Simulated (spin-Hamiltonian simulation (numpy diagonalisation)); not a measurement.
# Zeeman diagram of Cd⁺

Levels of a spin Hamiltonian for Cd⁺ (an ion with a single 5s electron) with the field along y. Spin S = 1/2; g = 1.9978; A(¹¹³Cd) = −12540, −12630 and −12720 MHz along x, y and z.

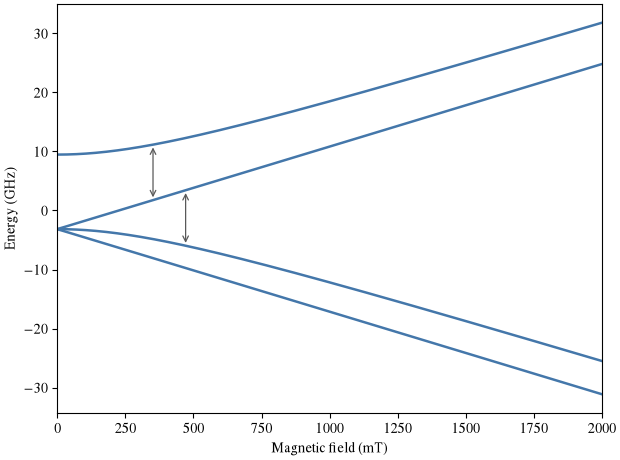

The diagram has 4 levels: 2S + 1 = 2 for the electron spin times 2I + 1 = 2 for the ¹¹³Cd nucleus. At zero field they fall into four groups between 0 and 12700 MHz above the lowest. The splitting comes from the hyperfine coupling alone. Arrows mark the allowed transitions at 9.4 GHz: 351.4 mT and 471.2 mT. Towards strong fields the slopes approach ±g μ_B/2h = ±14.0 GHz/T. Within each bundle neighbouring levels end up about |A|/2 = 6320 MHz apart, with A the hyperfine coupling along y.

Values given without a source come from calculations.
